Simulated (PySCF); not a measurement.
# C3H11N3OSi2 (SMILES CN([SiH3])[SiH2]/N=C\C(N)=O): what the fields show

```xyz
20

C    -2.6252    1.4142    0.1184
N    -1.7587    0.3075   -0.2100
Si   -2.5103   -1.1348   -0.8055
Si   -0.0974    0.5884    0.2117
N     0.6561   -0.8099   -0.5072
C     1.8850   -1.0128   -0.4878
C     2.8281   -0.0594    0.1736
N     4.1358   -0.3804    0.1287
O     2.4016    0.9429    0.7128
H    -2.8170    1.4552    1.1953
H    -2.1592    2.3582   -0.1671
H    -3.5808    1.3312   -0.3954
H    -2.8619   -0.9490   -2.2237
H    -3.7586   -1.3360   -0.0514
H    -1.6200   -2.2704   -0.6168
H     0.2783    1.8444   -0.4371
H     0.0227    0.6096    1.6708
H     2.3057   -1.9010   -0.9605
H     4.8110    0.2302    0.5610
H     4.4595   -1.2173   -0.3226
```

Geometry: GFN2-xTB.

The calculation used PySCF 2.14.0, PBE0/pcSseg-1, SCF density, gas phase, non-relativistic.

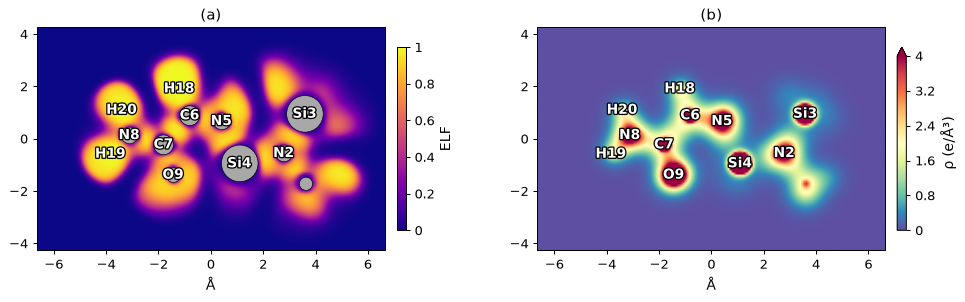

Figure 1. (a) ELF; (b) total electron density on the plane of atoms C7, N8 and H20. Grey discs cover the atomic cores in the ELF map.

Question: Describe what can be read from this map.

Answer: The plane passes through N, Si, C, O and H nuclei. C–O (1.22 Å): ρ at the midpoint is about 3.2 e/Å³; the ELF peaks at about 0.85 between the atoms; a short, multiple covalent bond. C–N (1.25 Å): the density is about 2.9 e/Å³ at the midpoint; the ELF peaks at about 0.90 between the atoms; a short, multiple covalent bond. C–C (1.50 Å): the density is about 1.8 e/Å³ at the midpoint; the ELF peaks at about 0.95 between the atoms: localised, covalent bonding. Si–N (1.73 Å): ρ at the midpoint is about 1.1 e/Å³; the ELF peaks at about 0.90 between the atoms; a shared but strongly polarised pair. N–H (1.00 Å): the density is about 2.9 e/Å³ at the midpoint; the ELF climbs to about 1 towards the hydrogen, as it does in any bond to H (a covalent bond by its length). The ELF also peaks beside O9 and N5, away from the bonds: lone-pair regions.

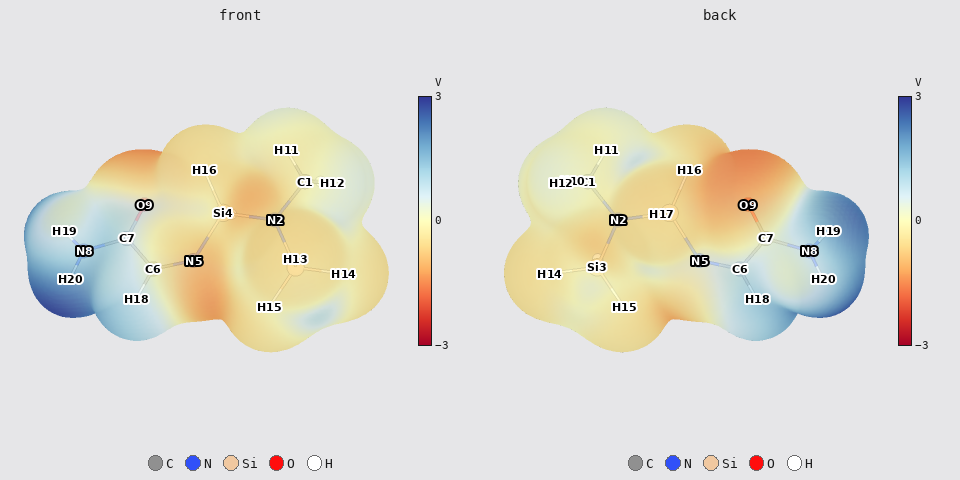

Figure 2. The electrostatic potential painted on the density surface at 0.002 e/bohr³, seen from the front and from behind; red is negative and blue positive.

Question: Where is the surface potential most negative and most positive?

Answer: The most negative region (about −1.5 V, or −35 kcal/mol for a unit charge) lies over O9, the most positive (about +2.8 V, or +65 kcal/mol for a unit charge) over H20. O9 is a likely acceptor of a hydrogen bond.

The PBE0/pcSseg-1 NMR shielding run behind this (20 atoms in its input) needed 1.9 min on one thread of Arm Neoverse N1, with a peak memory of 1 GiB. The host was shared with other jobs.
